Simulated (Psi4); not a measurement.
**CHFNSi (SMILES N#C[SiH]F) at UMP2.5/3-21G (density fitting for correlation)**

Aim: the vertical ionisation energy of CHFNSi at UMP2.5/3-21G (density fitting for correlation), from 2 runs. 

Program for the calculation: Psi4 1.11.

1 further run of the same task is left out (it didn't finish).

**1. The structure to begin with**

CHFNSi has 5 atoms, charge 0, and is taken as a doublet. SMILES: `N#C[SiH]F`. Geometry: relaxed at PBE0-D4/def2-TZVP.

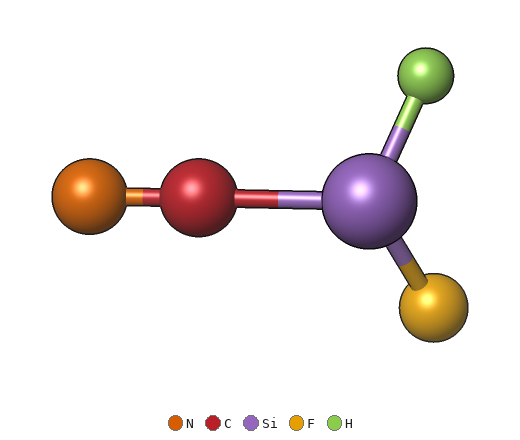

Viewed from a chosen angle; nitrogen orange, carbon red, silicon purple, fluorine amber, hydrogen green.

**2. A single-point energy at UMP2.5/3-21G (density fitting for correlation)**

File chfnsi.in:

```
memory 1600 mb

molecule {
  0 2
  N      1.347400    -1.164000     1.391300
  C      0.713800    -0.590000     0.616200
  Si    -0.146100     0.297600    -0.743500
  F     -1.590300    -0.347100    -0.917700
  H     -0.274900     1.730000    -0.387600
}

set reference uhf
set scf_type pk
set mp_type df

energy("mp2.5/3-21G")
```

The run is started by

```sh
psi4 -n 1 chfnsi.in chfnsi.out
```

chfnsi.out:

```text
[...]
  Running in c1 symmetry.
[...]
  Nuclear repulsion =  130.764801251187777
[...]
  Multiplicity = 2
[...]
  Nalpha       = 19
  Nbeta        = 18
[...]
    Number of basis functions: 42
[...]
   @UHF iter   1:  -478.59982645093146   -1.11960e+00   9.39235e-03 ADIIS/DIIS
[...]
   @UHF iter  22:  -478.69744782773569   -1.25056e-12   7.00194e-09 DIIS
[...]
   @S^2 Observed:                8.200632934E-01
[...]
    Orbital Energies [Eh]
    ---------------------
    Alpha Occupied:
       1A    -68.411110     2A    -26.161513     3A    -15.542776
       4A    -11.216825     5A     -6.212236     6A     -4.313496
       7A     -4.305202     8A     -4.304900     9A     -1.593514
      10A     -1.273656    11A     -0.833750    12A     -0.698569
      13A     -0.675775    14A     -0.657384    15A     -0.600953
      16A     -0.551438    17A     -0.520788    18A     -0.505130
      19A     -0.380253
    Alpha Virtual:
      20A      0.096368    21A      0.146045    22A      0.207733
      23A      0.264860    24A      0.299713    25A      0.343289
[...]
  @UHF Final Energy:  -478.69744782773569
   => Energetics <=
    Nuclear Repulsion Energy =            130.7648012511877766
    One-Electron Energy =                -922.0325157673203194
    Two-Electron Energy =                 312.5702666883968277
    Total Energy =                       -478.6974478277356866
  UHF NO Occupations:
  HONO-2 :   17  A 1.9893244
  HONO-1 :   18  A 1.9767090
[...]
 Multipole Moments:
 ------------------------------------------------------------------------------------
     Multipole            Electronic (a.u.)      Nuclear  (a.u.)        Total (a.u.)
 ------------------------------------------------------------------------------------
 L = 1.  Multiply by 2.5417464519 to convert [e a0] to [Debye]
 Dipole X            :         -1.1300473            1.2366637            0.1066164
 Dipole Y            :         -1.1263696            1.9626300            0.8362603
 Dipole Z            :         -1.3710791            0.4841691           -0.8869100
 Magnitude           :                                                    1.2236453
[...]
	DF-SCS-MP2 Total Energy (a.u.)     :  -479.05164264147658
	DF-SOS-MP2 Total Energy (a.u.)     :  -479.04657550673465
	DF-SCS(N)-MP2 Total Energy (a.u.)  :  -478.86600184879717
[...]
	DF-MP2 Total Energy (a.u.)         :  -479.06177691096036
[...]
	DF-MP3 Total Energy (a.u.)         :  -479.05266550206466
[...]
```

Wall time 3.6 s (1 thread of Intel Xeon Platinum 8488C (Sapphire Rapids), shared host); peak memory 0.2 GiB.

**3. The singlet cation at the same level**

File job.inp:

```
memory 1600 MB

molecule {
  1 1
  N      1.347400    -1.164000     1.391300
  C      0.713800    -0.590000     0.616200
  Si    -0.146100     0.297600    -0.743500
  F     -1.590300    -0.347100    -0.917700
  H     -0.274900     1.730000    -0.387600
}

set reference uhf
set scf_type pk
set mp_type df

energy("mp2.5/3-21G")
```

The run is started by

```sh
psi4 job.inp job.out -n 1
```

job.out:

```text
[...]
  Running in c1 symmetry.
[...]
  Nuclear repulsion =  130.764801251187777
[...]
  Multiplicity = 1
[...]
  Nalpha       = 18
  Nbeta        = 18
[...]
    Number of basis functions: 42
[...]
   @UHF iter   1:  -478.22713416296779   -7.46905e-01   1.00532e-02 ADIIS/DIIS
[...]
   @UHF iter  14:  -478.34243048767860   -9.09495e-13   9.65476e-09 DIIS
[...]
   @S^2 Observed:               -2.842170943E-14
[...]
    Orbital Energies [Eh]
    ---------------------
    Alpha Occupied:
       1A    -68.755948     2A    -26.444668     3A    -15.785984
       4A    -11.455175     5A     -6.546334     6A     -4.641959
       7A     -4.641778     8A     -4.640767     9A     -1.857468
      10A     -1.488883    11A     -1.081668    12A     -0.951897
      13A     -0.920946    14A     -0.906583    15A     -0.834995
      16A     -0.777498    17A     -0.718155    18A     -0.716438
    Alpha Virtual:
      19A     -0.327656    20A     -0.128235    21A     -0.067026
      22A     -0.013056    23A      0.036645    24A      0.070327
      25A      0.119123    26A      0.178059    27A      0.193227
[...]
  @UHF Final Energy:  -478.34243048767860
   => Energetics <=
    Nuclear Repulsion Energy =            130.7648012511877766
    One-Electron Energy =                -911.8801742756531894
    Two-Electron Energy =                 302.7729425367867861
    Total Energy =                       -478.3424304876785982
  UHF NO Occupations:
  HONO-2 :   16  A 2.0000000
  HONO-1 :   17  A 2.0000000
[...]
 Multipole Moments:
 ------------------------------------------------------------------------------------
     Multipole            Electronic (a.u.)      Nuclear  (a.u.)        Total (a.u.)
 ------------------------------------------------------------------------------------
 L = 1.  Multiply by 2.5417464519 to convert [e a0] to [Debye]
 Dipole X            :         -0.6382022            1.2366637            0.5984615
 Dipole Y            :         -0.3447385            1.9626300            1.6178914
 Dipole Z            :         -2.2994650            0.4841691           -1.8152958
 Magnitude           :                                                    2.5042020
[...]
	DF-SCS-MP2 Total Energy (a.u.)     :  -478.72181527376563
	DF-SOS-MP2 Total Energy (a.u.)     :  -478.71683384793812
	DF-SCS(N)-MP2 Total Energy (a.u.)  :  -478.52079778083032
[...]
	DF-MP2 Total Energy (a.u.)         :  -478.73177812542076
[...]
	DF-MP3 Total Energy (a.u.)         :  -478.71526313501602
[...]
```

It took 3.3 s on 1 thread of Intel Xeon Platinum 8488C (Sapphire Rapids), shared host; peak memory 0.2 GiB.

**4. Results**

At UMP2.5/3-21G (density fitting for correlation):

| quantity | value |
| --- | --- |
| doublet CHFNSi: total energy | -479.05722 Eh |
| doublet CHFNSi: HOMO energy (Hartree–Fock orbitals) (highest over α and β) | -10.35 eV |
| doublet CHFNSi: LUMO energy (Hartree–Fock orbitals) (lowest over α and β) | 0.13 eV |
| doublet CHFNSi: correlation energy | -359.8 mEh |
| doublet CHFNSi: ⟨S²⟩ of the reference determinant | 0.820 |
| singlet cation: total energy | -478.72352 Eh |
| singlet cation: HOMO energy (Hartree–Fock orbitals) | -19.50 eV |
| singlet cation: LUMO energy (Hartree–Fock orbitals) | -8.92 eV |
| singlet cation: HOMO–LUMO gap (Hartree–Fock orbitals) | 10.58 eV |
| singlet cation: correlation energy | -381.1 mEh |
| vertical ionisation energy (to the singlet cation) | 9.080 eV |

**Reading.** The vertical ionisation energy comes to 9.08 eV (209 kcal/mol). Only the singlet of the ionised species was computed; a triplet could lie lower.
